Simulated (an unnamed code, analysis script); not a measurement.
# Fixed-spin-moment curve of 1 ML Co on Ta(001), 1 substrate layer

Is 1 ML Co on Ta(001), 1 substrate layer magnetic, nearly magnetic or plainly paramagnetic? E(M) and M(B) tell.

Program: the unnamed code. Level of theory: PBE, PAW set soft_2. Results are calculated unless marked as measured.

## (1) Starting point

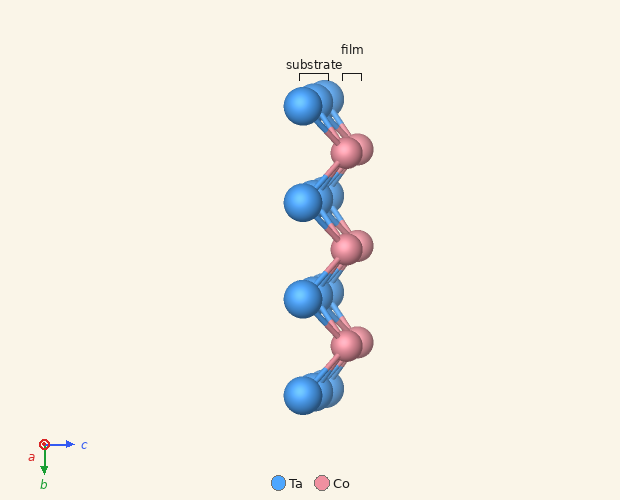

The cell as given, from the side, with the c axis across the page (tantalum blue, cobalt pink). 2×3×1 cells are drawn. Some periodic images of atoms are drawn too.

The cell holds 2 atoms: 1 Ta and 1 Co. Its edges and angles: a = 3.303 Å, b = 3.303 Å, c = 15.315 Å, α = 90.0°, β = 90.0°, γ = 90.0°. Pseudomorphic film on a typed substrate lattice, hard-sphere layer spacings, 14 Å of vacuum. Regions: substrate, 1 atom (1 Ta); film, 1 atom (1 Co). Vacuum lies along c.

## (2) The collinear state

A collinear run comes first: it shows whether moments survive, and how large they are.

input.yaml

```yaml
crystal:
  lattice:
    - [3.30256, 0.0, 0.0]
    - [0.0, 3.30256, 0.0]
    - [0.0, 0.0, 15.314998]
  atoms:
    - { symbol: Ta, position: [0.0, 0.0, 0.457068] }
    - { symbol: Co, position: [0.5, 0.5, 0.542932], spin: 2.0 }
magnetization:
  spin_polarized: true
kpoints:
  mp_grid: { grid: [6, 6, 1] }
hamiltonian:
  xc: pbe
scf:
  occupations: { method: fermi_dirac, width: 0.1 }
  max_iter: 120
  convergence: { dr2_threshold: 1.0e-08 }
```

Started as:

```sh
$ dft run input.yaml --threads 1 --pin off --max-ram 2048MiB --backend cpu --events-out ev --progress --plain --runs-dir out
```

Numbers of over 12 decimals in the logs are rounded to 6 here.

What it wrote:

```text
Engine: dft, aarch64-unknown-linux-gnu
Pseudopotentials: kind: paw
Pseudopotential: Ta, paw, valence charge 13, recommended cutoff 420 eV (normal), Ta.paw
Pseudopotential: Co, paw, valence charge 17, recommended cutoff 420 eV (normal), Co.paw
Functional definition: PBE
  parameter kappa = 0.804
  parameter beta = 0.066725
  exchange = pbe_x(kappa = kappa, mu = beta*pi^2/3)
  correlation = pbe_c(beta = beta)
Crystal: 2 atoms, lattice volume = 167.039 Å³
Basis set: ecut = 420 eV, 3275 PW (Γ)
Bands: 20, of which v1, the nominal top of the filled ones, is band 15 counted from 1 (14 counted from 0)
Symmetry: 8 space group operations
Space group: P4mm (ITA 99), of the structure as read, at distance tolerance 5.5e-5 Å
Magnetic group: BNS 99.163 (UNI 823), of the structure as read, at distance tolerance 5.5e-5 Å
k-points: 10 of 36
Non-local potential: Ta, projectors of the file, l = 0: 3, l = 1: 2, l = 2: 2, l = 3: 1
Non-local potential: Co, projectors of the file, l = 0: 3, l = 1: 2, l = 2: 3, l = 3: 1
PAW form: soft (Blöchl's): semilocal exchange-correlation on the pseudo side does not see the compensation charge
PAW one-centre angular grid: Ta, 590 points (default); XC on 64 Gauss nodes
PAW one-centre angular grid: Co, 590 points (default); XC on 64 Gauss nodes
Initial density: superposition of atomic densities (neutral atoms: chi_scale 0, normalization atom)
Starting moments: Σ|m| = 2 μB on 1 of 2 sites
Initial wavefunctions: pseudopotential atomic-orbital guess
Functional: x = pbe(κ = 0.804, μ = 0.219515), c = pbe(β = 0.066725)
SCF iter   1: F=—  HF=-15054.540737 eV  |F-HF|=—  |Δ(HF+E_count)|=         —  Δρ=2.99e-2 (↑1.38e-2 ↓2.99e-2)  dr2=6.87e0  dr2_m=3.66e-1  M=1.531 μB ∫|m|=1.649 μB  β_m=0.30  ethr=3.10e-3  ⟨swp⟩=7.0  Hψ=2030  notcnv=0
Mixer restart at iter 1: flushing history
preconditioner: auto → LDOS  [metal: Δε(μ)=0.017 eV  Ē_g=3.801 eV  σ=0.100 eV  W_gap=0.04  n_scr=20 (ndim 8)  ℏωp=10.8 eV  f_vac=0.639  D(μ)=3.48/eV (n_scr^D=12)]
spin=Collinear: LDOS preconditioning applied to the charge; magnetization (m = ρ↑ − ρ↓) channel mixes plain (no charge-response kernel on spin).
SCF iter   2: F=—  HF=-15054.276336 eV  |F-HF|=—  |Δ(HF+E_count)|=   2.64e-1  Δρ=1.70e-2 (↑7.84e-3 ↓1.70e-2)  dr2=2.28e0  dr2_m=9.65e-2  M=1.667 μB ∫|m|=1.809 μB  β_m=0.48  ethr=3.10e-3  ⟨swp⟩=3.2  Hψ=809  notcnv=0
SCF iter   3: F=—  HF=-15054.586072 eV  |F-HF|=—  |Δ(HF+E_count)|=   3.10e-1  Δρ=5.98e-3 (↑5.98e-3 ↓5.01e-3)  dr2=6.12e-2  dr2_m=2.95e-2  M=1.614 μB ∫|m|=1.876 μB  β_m=0.52  ethr=3.10e-3  ⟨swp⟩=3.0  Hψ=745  notcnv=0
SCF iter   4: F=—  HF=-15054.654476 eV  |F-HF|=—  |Δ(HF+E_count)|=   6.84e-2  Δρ=3.61e-3 (↑3.61e-3 ↓3.23e-3)  dr2=1.69e-2  dr2_m=1.26e-2  M=1.631 μB ∫|m|=1.895 μB  β_m=0.76  ethr=2.04e-4  ⟨swp⟩=2.2  Hψ=735  notcnv=0
SCF iter   5: F=—  HF=-15054.691762 eV  |F-HF|=—  |Δ(HF+E_count)|=   3.73e-2  Δρ=1.77e-3 (↑1.34e-3 ↓1.77e-3)  dr2=2.62e-3  dr2_m=3.38e-3  M=1.653 μB ∫|m|=1.920 μB  β_m=0.83  ethr=5.64e-5  ⟨swp⟩=2.0  Hψ=629  notcnv=0
SCF iter   6: F=—  HF=-15054.693538 eV  |F-HF|=—  |Δ(HF+E_count)|=   1.78e-3  Δρ=9.97e-4 (↑9.97e-4 ↓6.03e-4)  dr2=4.81e-4  dr2_m=8.24e-4  M=1.698 μB ∫|m|=1.945 μB  β_m=0.91  ethr=8.73e-6  ⟨swp⟩=2.3  Hψ=671  notcnv=0
SCF iter   7: F=—  HF=-15054.694920 eV  |F-HF|=—  |Δ(HF+E_count)|=   1.38e-3  Δρ=9.23e-4 (↑4.37e-4 ↓9.23e-4)  dr2=6.31e-4  dr2_m=5.61e-4  M=1.742 μB ∫|m|=1.964 μB  β_m=0.96  ethr=1.60e-6  ⟨swp⟩=2.0  Hψ=744  notcnv=0
SCF iter   8: F=—  HF=-15054.696399 eV  |F-HF|=—  |Δ(HF+E_count)|=   1.48e-3  Δρ=6.93e-4 (↑6.93e-4 ↓4.22e-4)  dr2=1.43e-4  dr2_m=4.45e-4  M=1.798 μB ∫|m|=1.992 μB  β_m=0.98  ethr=1.60e-6  ⟨swp⟩=2.1  Hψ=736  notcnv=0
SCF iter   9: F=—  HF=-15054.698480 eV  |F-HF|=—  |Δ(HF+E_count)|=   2.08e-3  Δρ=5.27e-4 (↑5.27e-4 ↓4.41e-4)  dr2=1.17e-4  dr2_m=3.47e-4  M=1.881 μB ∫|m|=2.037 μB  β_m=0.99  ethr=4.78e-7  ⟨swp⟩=3.0  Hψ=832  notcnv=0
SCF iter  10: F=—  HF=-15054.699658 eV  |F-HF|=—  |Δ(HF+E_count)|=   1.18e-3  Δρ=4.31e-4 (↑4.31e-4 ↓3.08e-4)  dr2=6.97e-5  dr2_m=1.99e-4  M=1.953 μB ∫|m|=2.080 μB  β_m=0.99  ethr=3.90e-7  ⟨swp⟩=3.0  Hψ=849  notcnv=0
SCF iter  11: F=—  HF=-15054.699744 eV  |F-HF|=—  |Δ(HF+E_count)|=   8.52e-5  Δρ=1.49e-4 (↑1.49e-4 ↓1.17e-4)  dr2=5.05e-5  dr2_m=1.39e-5  M=1.984 μB ∫|m|=2.094 μB  β_m=1.00  ethr=2.32e-7  ⟨swp⟩=3.0  Hψ=822  notcnv=0
SCF iter  12: F=—  HF=-15054.699688 eV  |F-HF|=—  |Δ(HF+E_count)|=   5.60e-5  Δρ=1.21e-4 (↑8.25e-5 ↓1.21e-4)  dr2=9.63e-6  dr2_m=1.39e-5  M=1.946 μB ∫|m|=2.068 μB  β_m=0.85  ethr=1.68e-7  ⟨swp⟩=3.0  Hψ=806  notcnv=0
SCF iter  13: F=—  HF=-15054.699799 eV  |F-HF|=—  |Δ(HF+E_count)|=   1.11e-4  Δρ=2.82e-5 (↑2.20e-5 ↓2.82e-5)  dr2=7.95e-7  dr2_m=9.06e-7  M=1.973 μB ∫|m|=2.086 μB  β_m=0.84  ethr=3.21e-8  ⟨swp⟩=3.0  Hψ=950  notcnv=0
SCF iter  14: F=—  HF=-15054.699803 eV  |F-HF|=—  |Δ(HF+E_count)|=   3.95e-6  Δρ=5.85e-6 (↑4.79e-6 ↓5.85e-6)  dr2=1.82e-7  dr2_m=2.77e-8  M=1.969 μB ∫|m|=2.083 μB  β_m=0.86  ethr=2.65e-9  ⟨swp⟩=2.9  Hψ=767  notcnv=0
SCF iter  15: F=—  HF=-15054.699803 eV  |F-HF|=—  |Δ(HF+E_count)|=   2.90e-8  Δρ=2.52e-6 (↑2.52e-6 ↓2.09e-6)  dr2=1.67e-8  dr2_m=6.49e-9  M=1.969 μB ∫|m|=2.083 μB  β_m=0.93  ethr=6.07e-10  ⟨swp⟩=2.0  Hψ=540  notcnv=0
SCF iter  16: F=—  HF=-15054.699803 eV  |F-HF|=—  |Δ(HF+E_count)|=   3.33e-8  Δρ=8.55e-7 (↑8.55e-7 ↓6.95e-7)  dr2=1.87e-9  dr2_m=7.26e-10  M=1.969 μB ∫|m|=2.083 μB  β_m=0.96  ethr=5.58e-11  ⟨swp⟩=2.2  Hψ=634  notcnv=0
SCF iter  17: F=-15054.699803 eV  HF=-15054.699803 eV  |F-HF|=1.18e-9  |Δ(HF+E_count)|=   7.50e-9  Δρ=6.22e-7 (↑6.22e-7 ↓4.58e-7)  dr2=1.34e-9  dr2_m=2.44e-11  M=1.969 μB ∫|m|=2.083 μB  ethr=6.23e-12  ⟨swp⟩=1.1  Hψ=1292  notcnv=0
SCF 1 converged in 17 iterations: F = -15054.699803 eV  dr2 = 1.34e-9
  greatest PAW one-centre occupation: 1.001 electrons in one spin orbital (limit 2), on the Co atom at site 1 (counted from 0), in its partial waves of l = 1
SCF converged after 17 iterations
Magnetization: 1.9689 μB (15.9845 up, 14.0155 down)
Absolute magnetization: 2.0828 μB (∫|ρ↑−ρ↓|, with the PAW one-centre terms)
Spin contamination: 0.0875 ħ² per cell (⟨S²⟩ above its minimum at these occupations)
Per-site moments (μB) at R_I (Å): [(0.228987, 1.105523), (1.390186, 1.105523)]
Free energy (F): -15054.699803 eV
Harris-Foulkes:  -15054.699803 eV  (|F-HF|=1.18e-9)
Internal energy: -15054.600386 eV  (E = F + TS)
E sigma→0 (E₀):  -15054.650095 eV
Entropy (-TS):   -0.099416 eV (-49.708 meV/atom)
Fermi energy:    -0.150177 eV
--- Per-component energies (eV) ---
  E_band       = -915.042391
  E_kinetic    = 806.872971
  E_local      = -17299.264102  (includes V_loc(G=0)·N_el)
  E_nonlocal   = 471.254316
  E_hartree    = 8054.825563
  E_xc         = -369.795203
  E_vxc        = -398.812029  (∫ρ·V_xc dr)
  E_paw        = -9913.217698  (= ΣΔE_a)
  E_vpaw       = -604.742156  (= ΣTr[D̂ρ^β])
  E_aug_tail   = 0.000223  (compensation charges beyond the density's cutoff)
  E_ewald      = 3194.723544
  E_smearing   = -0.099416  (= −TS)
  E_closure    = -0.000000  (closes the sum)
  Σ components = -15054.699803   (vs F -15054.699803, Δ=0.00e0)
```

It took 9.7 s on 1 thread of Arm Neoverse V2, shared host; peak memory 0.37 GiB.

In the SCF lines HF is the Harris–Foulkes energy and dr2 the Hartree energy of the density residual, in eV; the loop may stop once dr2 is under the threshold and the program's other checks hold. Hψ counts applications of the Hamiltonian.

Spin moment in the atom's sphere by atom:

| atom | spin moment in the atom's sphere (μB) |
| --- | --- |
| Ta1 | 0.23 |
| Co2 | 1.39 |

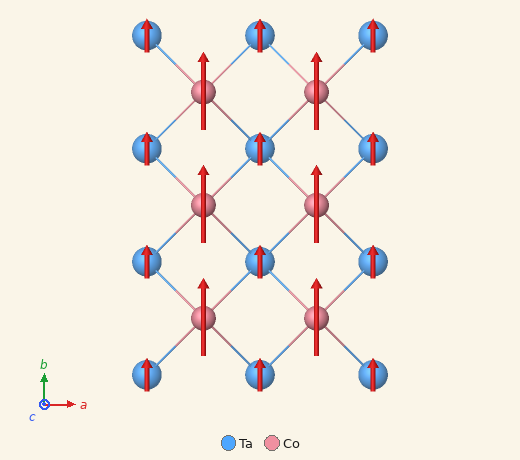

Spin moment in the atom's sphere as arrows, the longest 1.39 μB. Up and down stand for the sign. Arrows give size and sign along the axis of quantisation, drawn up and down the page. Each arrow also spans its atom, so small moments look longer than they are. 2×3×1 cells are drawn. Some periodic images of atoms are drawn too.

Tables count atoms from 1; parts of the log count from 0.

The run ends ferromagnetic, with a net moment of 1.97 μB a cell. With one Co atom carrying the moment, parallel order of its images is forced by the cell, not found.

## (3) Without spin

The state without spin is the zero of E(M).

input.yaml, the sections that differ from step 2:

```yaml
crystal:
  lattice:
    - [3.30256, 0.0, 0.0]
    - [0.0, 3.30256, 0.0]
    - [0.0, 0.0, 15.314998]
  atoms:
    - { symbol: Ta, position: [0.0, 0.0, 0.457068] }
    - { symbol: Co, position: [0.5, 0.5, 0.542932] }
basis:
  ecutwfc: 420.0
output:
  eigenvalues: true
# kpoints, hamiltonian, scf: as in step 2
# magnetization: removed
```

What it wrote:

```text
[...]
Crystal: 2 atoms, lattice volume = 167.039 Å³
Basis set: ecut = 420 eV, 3275 PW (Γ)
Bands: 19, of which v1, the nominal top of the filled ones, is band 15 counted from 1 (14 counted from 0)
Symmetry: 8 space group operations
[...]
k-points: 10 of 36
[...]
SCF iter   1: F=—  HF=-15054.574758 eV  |F-HF|=—  |Δ(HF+E_count)|=         —  Δρ=9.64e-3  dr2=1.51e-1  ethr=1.77e-3  ⟨swp⟩=5.9  Hψ=926  notcnv=0
[...]
SCF iter  11: F=-15054.570777 eV  HF=-15054.570777 eV  |F-HF|=2.42e-9  |Δ(HF+E_count)|=   1.24e-8  Δρ=1.91e-6  dr2=5.40e-9  ethr=3.33e-11  ⟨swp⟩=2.0  Hψ=492  notcnv=0
SCF 1 converged in 11 iterations: F = -15054.570777 eV  dr2 = 5.40e-9
[...]
SCF converged after 11 iterations
Free energy (F): -15054.570777 eV
[...]
Internal energy: -15054.396704 eV  (E = F + TS)
E sigma→0 (E₀):  -15054.483740 eV
Entropy (-TS):   -0.174072 eV (-87.036 meV/atom)
Fermi energy:    -0.207678 eV
[...]
--- Band table (eV; the first three rows and the last of 10) ---
  k-point 0: bands = [... 11 lower, -1.2970, -1.1568, -1.1568, -0.5795, -0.2545, -0.1080, 1.3778, 1.3778]
  k-point 1: bands = [... 11 lower, -1.4637, -1.2349, -1.2315, -0.5165, -0.1893, 0.0584, 1.4326, 1.5967]
  k-point 2: bands = [... 11 lower, -1.6851, -1.4736, -1.4569, -0.4734, 0.2575, 0.3879, 1.6434, 1.7905]
  k-point 9: bands = [... 11 lower, -1.8691, -0.7270, -0.6311, -0.5693, -0.5693, 1.2521, 2.4054, 2.4054]
```

Run time: 2.9 s. Hardware: 1 thread; peak memory 0.32 GiB.

The free collinear run lies 129 meV below it.

## (4) Total moment fixed at 0.284 μB

Two Fermi levels, one a spin, hold the total moment exactly, which reaches states that a free run would leave.

input.yaml, the sections that differ from step 3:

```yaml
crystal:
  lattice:
    - [3.30256, 0.0, 0.0]
    - [0.0, 3.30256, 0.0]
    - [0.0, 0.0, 15.314998]
  atoms:
    - { symbol: Ta, position: [0.0, 0.0, 0.457068] }
    - { symbol: Co, position: [0.5, 0.5, 0.542932], spin: 0.284 }
magnetization:
  spin_polarized: true
  initial_magnetization: 0.284
  spin_locking: { lock_magnetization: hard }
# kpoints, hamiltonian, scf, basis: as in step 3
# output: removed
```

What it wrote:

```text
[...]
Crystal: 2 atoms, lattice volume = 167.039 Å³
Basis set: ecut = 420 eV, 3275 PW (Γ)
Bands: 20, of which v1, the nominal top of the filled ones, is band 15 counted from 1 (14 counted from 0)
Symmetry: 8 space group operations
[...]
k-points: 10 of 36
[...]
Starting moments: Σ|m| = 0.284 μB on 1 of 2 sites
[...]
SCF iter   1: F=—  HF=-15054.243200 eV  |F-HF|=—  |Δ(HF+E_count)|=         —  Δρ=1.89e-2 (↑1.89e-2 ↓1.79e-2)  dr2=7.66e0  dr2_m=6.05e-3  M=0.284 μB ∫|m|=0.339 μB  β_m=0.30  ethr=3.10e-3  ⟨swp⟩=7.0  Hψ=2022  notcnv=0
[...]
SCF iter  16: F=-15054.626444 eV  HF=-15054.626444 eV  |F-HF|=8.95e-10  |Δ(HF+E_count)|=   1.29e-9  Δρ=4.78e-7 (↑3.93e-7 ↓4.78e-7)  dr2=1.19e-9  dr2_m=1.15e-11  M=0.284 μB ∫|m|=2.076 μB  ethr=3.93e-12  ⟨swp⟩=1.0  Hψ=1236  notcnv=0
SCF 1 converged in 16 iterations: F = -15054.626444 eV  dr2 = 1.19e-9
[...]
SCF converged after 16 iterations
Magnetization: 0.2840 μB (15.1420 up, 14.8580 down)
Absolute magnetization: 2.0767 μB (∫|ρ↑−ρ↓|, with the PAW one-centre terms)
[...]
Per-site moments (μB) at R_I (Å): [(-0.453734, 1.105523), (1.094026, 1.105523)]
Free energy (F): -15054.626444 eV
[...]
Internal energy: -15054.488994 eV  (E = F + TS)
E sigma→0 (E₀):  -15054.557719 eV
Entropy (-TS):   -0.137450 eV (-68.725 meV/atom)
Fermi energy:    -0.119885 (↑ -0.202632, ↓ -0.037139) eV
[...]
```

Run time: 9.6 s. Hardware: 1 thread; peak memory 0.37 GiB.

The energy is -55.7 meV from the state without spin, and the largest site carries 1.09 μB, while atom no. 1 (Ta) stands against the total with -0.45 μB.

## (5) Total moment fixed at 0.569 μB

input.yaml, the sections that differ from step 4:

```yaml
crystal:
  lattice:
    - [3.30256, 0.0, 0.0]
    - [0.0, 3.30256, 0.0]
    - [0.0, 0.0, 15.314998]
  atoms:
    - { symbol: Ta, position: [0.0, 0.0, 0.457068] }
    - { symbol: Co, position: [0.5, 0.5, 0.542932], spin: 0.569 }
magnetization:
  spin_polarized: true
  initial_magnetization: 0.569
  spin_locking: { lock_magnetization: hard }
# kpoints, hamiltonian, scf, basis: as in step 4
```

What it wrote:

```text
[...]
Crystal: 2 atoms, lattice volume = 167.039 Å³
Basis set: ecut = 420 eV, 3275 PW (Γ)
Bands: 20, of which v1, the nominal top of the filled ones, is band 15 counted from 1 (14 counted from 0)
Symmetry: 8 space group operations
[...]
k-points: 10 of 36
[...]
Starting moments: Σ|m| = 0.569 μB on 1 of 2 sites
[...]
Magnetization: 0.5690 μB (15.2845 up, 14.7155 down)
Absolute magnetization: 2.1255 μB (∫|ρ↑−ρ↓|, with the PAW one-centre terms)
[...]
Per-site moments (μB) at R_I (Å): [(-0.388681, 1.105523), (1.257099, 1.105523)]
Free energy (F): -15054.649942 eV
[...]
Internal energy: -15054.522312 eV  (E = F + TS)
E sigma→0 (E₀):  -15054.586127 eV
Entropy (-TS):   -0.127629 eV (-63.815 meV/atom)
Fermi energy:    -0.134589 (↑ -0.214639, ↓ -0.054540) eV
[...]
[key lines of the parts left out:]
SCF converged after 16 iterations
```

It took 9.2 s on 1 thread; peak memory 0.37 GiB.

The energy is -79.2 meV from the state without spin, and the largest site carries 1.26 μB, while atom no. 1 (Ta) stands against the total with -0.39 μB.

## (6) Total moment fixed at 1.422 μB

input.yaml, the sections that differ from step 5:

```yaml
crystal:
  lattice:
    - [3.30256, 0.0, 0.0]
    - [0.0, 3.30256, 0.0]
    - [0.0, 0.0, 15.314998]
  atoms:
    - { symbol: Ta, position: [0.0, 0.0, 0.457068] }
    - { symbol: Co, position: [0.5, 0.5, 0.542932], spin: 1.422 }
magnetization:
  spin_polarized: true
  initial_magnetization: 1.422
  spin_locking: { lock_magnetization: hard }
# kpoints, hamiltonian, scf, basis: as in step 5
```

What it wrote:

```text
[...]
Crystal: 2 atoms, lattice volume = 167.039 Å³
Basis set: ecut = 420 eV, 3275 PW (Γ)
Bands: 20, of which v1, the nominal top of the filled ones, is band 15 counted from 1 (14 counted from 0)
Symmetry: 8 space group operations
[...]
k-points: 10 of 36
[...]
Starting moments: Σ|m| = 1.422 μB on 1 of 2 sites
[...]
Magnetization: 1.4220 μB (15.7110 up, 14.2890 down)
Absolute magnetization: 1.8985 μB (∫|ρ↑−ρ↓|, with the PAW one-centre terms)
[...]
Per-site moments (μB) at R_I (Å): [(-0.060805, 1.105523), (1.449990, 1.105523)]
Free energy (F): -15054.688454 eV
[...]
Internal energy: -15054.568051 eV  (E = F + TS)
E sigma→0 (E₀):  -15054.628253 eV
Entropy (-TS):   -0.120403 eV (-60.201 meV/atom)
Fermi energy:    -0.168959 (↑ -0.187815, ↓ -0.150104) eV
[...]
[key lines of the parts left out:]
SCF converged after 14 iterations
```

It took 7.9 s on 1 thread; peak memory 0.37 GiB.

The energy is -118 meV from the state without spin, and the largest site carries 1.45 μB.

## (7) Total moment fixed at 2.56 μB

input.yaml, the sections that differ from step 6:

```yaml
crystal:
  lattice:
    - [3.30256, 0.0, 0.0]
    - [0.0, 3.30256, 0.0]
    - [0.0, 0.0, 15.314998]
  atoms:
    - { symbol: Ta, position: [0.0, 0.0, 0.457068] }
    - { symbol: Co, position: [0.5, 0.5, 0.542932], spin: 2.56 }
magnetization:
  spin_polarized: true
  initial_magnetization: 2.56
  spin_locking: { lock_magnetization: hard }
# kpoints, hamiltonian, scf, basis: as in step 6
```

What it wrote:

```text
[...]
Crystal: 2 atoms, lattice volume = 167.039 Å³
Basis set: ecut = 420 eV, 3275 PW (Γ)
Bands: 21, of which v1, the nominal top of the filled ones, is band 15 counted from 1 (14 counted from 0)
Symmetry: 8 space group operations
[...]
k-points: 10 of 36
[...]
Starting moments: Σ|m| = 2.56 μB on 1 of 2 sites
[...]
Magnetization: 2.5600 μB (16.2800 up, 13.7200 down)
Absolute magnetization: 2.5953 μB (∫|ρ↑−ρ↓|, with the PAW one-centre terms)
[...]
Per-site moments (μB) at R_I (Å): [(0.433853, 1.105523), (1.543146, 1.105523)]
Free energy (F): -15054.648749 eV
[...]
Internal energy: -15054.551184 eV  (E = F + TS)
E sigma→0 (E₀):  -15054.599966 eV
Entropy (-TS):   -0.097565 eV (-48.782 meV/atom)
Fermi energy:    -0.221716 (↑ -0.041518, ↓ -0.401914) eV
[...]
[key lines of the parts left out:]
SCF converged after 13 iterations
```

Elapsed: 8 s, on 1 thread; peak memory 0.37 GiB.

The energy is -78.0 meV from the state without spin, and the largest site carries 1.54 μB.

The other 5 runs of this kind were made alike; their results stand in the table below.

(Continued in part 2 of 2.)

[Logs and program files are shortened in this print: banners, set-up blocks, solver, clock and traceback lines can be left out without a mark of their own.]

[Logs are printed without paths, hosts, clocks, repeated set-up lines and the standing remarks that a program may print on its own settings, such as how far it seeks lower states.]

[Hosts, paths, dates, database ids (printed as entryN), source tags and the programs' standing remarks are cut or masked in the printed files.]
